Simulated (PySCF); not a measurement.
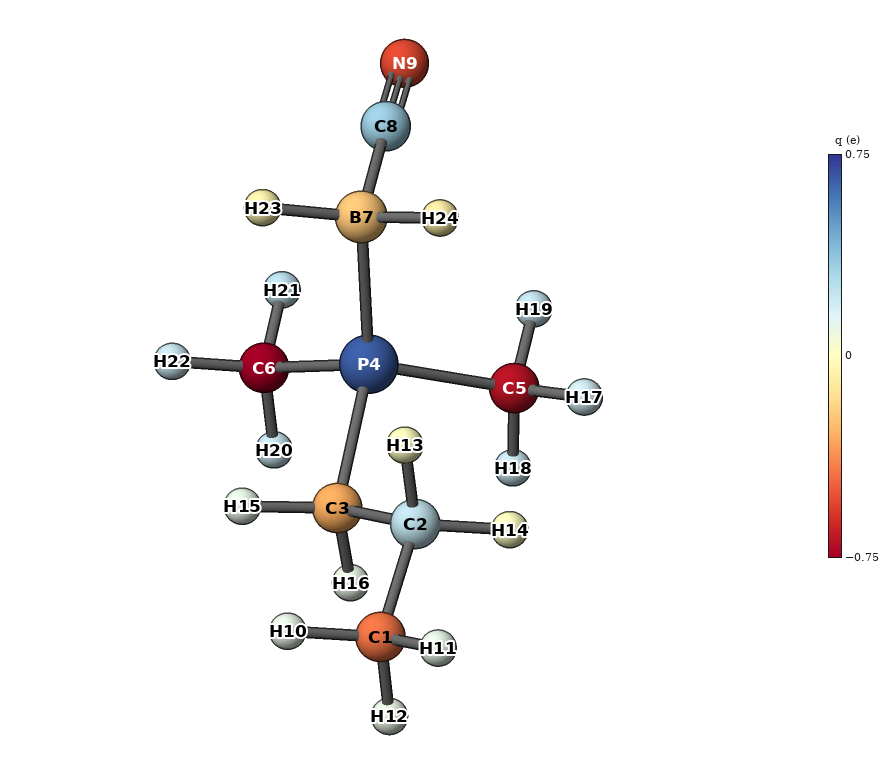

Atoms are coloured by their ESP-fitted charges. The geometry was computed by an optimisation with GFN2-xTB. No frequency run is at hand to confirm it as a minimum. Method: PBE0/pcSseg-1, gas phase (PySCF 2.14.0).

List the ESP-fitted charges.

```tsv
atom	value (e)
C1	−0.43
C2	0.23
C3	−0.30
P4	0.65
C5	−0.68
C6	−0.75
B7	−0.22
C8	0.33
N9	−0.53
H10	0.11
H11	0.11
H12	0.10
H13	0.00
H14	0.00
H15	0.11
H16	0.10
H17	0.19
H18	0.21
H19	0.23
H20	0.21
H21	0.24
H22	0.21
H23	−0.06
H24	−0.07
```

The geometry is semi-empirical. Around B, P such bond lengths and angles can be off by a tenth of an ångström or more and by several degrees, and values that hang on the shape move with them.

Cost: the PBE0/pcSseg-1 NMR shielding run behind this (24 atoms in its input) needed 3 min (wall time) on one thread (processor not recorded).
